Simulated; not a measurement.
# The band structure of bismuthene bilayer

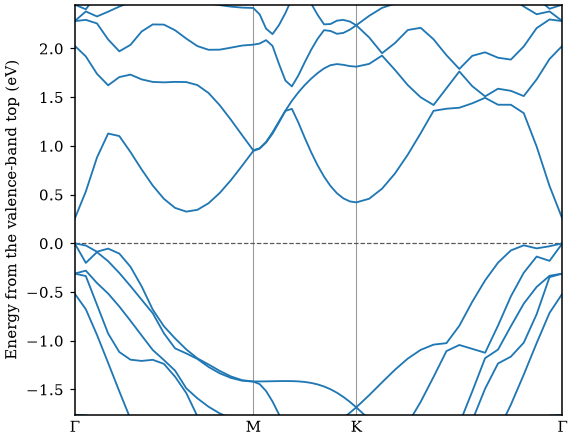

Bismuthene bilayer, a = 4.299 Å in the plane. The plot shows bands taken from a PBE calculation by the program (a plane-wave cutoff of 420 eV and 12 × 12 × 1 k-points). Zero is the top of the valence band.

Both band edges lie at Γ on this path. The gap is 0.25 eV and direct on this path, to within 0.01 eV. Spin–orbit coupling is left out.

```
point  highest filled (eV)  lowest empty (eV)  difference (eV)
    Γ                 0.00               0.25             0.25
    M                −1.42               0.95             2.37
    K                −1.68               0.42             2.10
```

Cost of the run (SCF, bands and DOS, PBE-D3(BJ), Bi, 4 atoms, k-mesh 12×12×1, cutoff 420 eV): 19 s of wall time on 4 threads of Arm Neoverse V2, shared host.
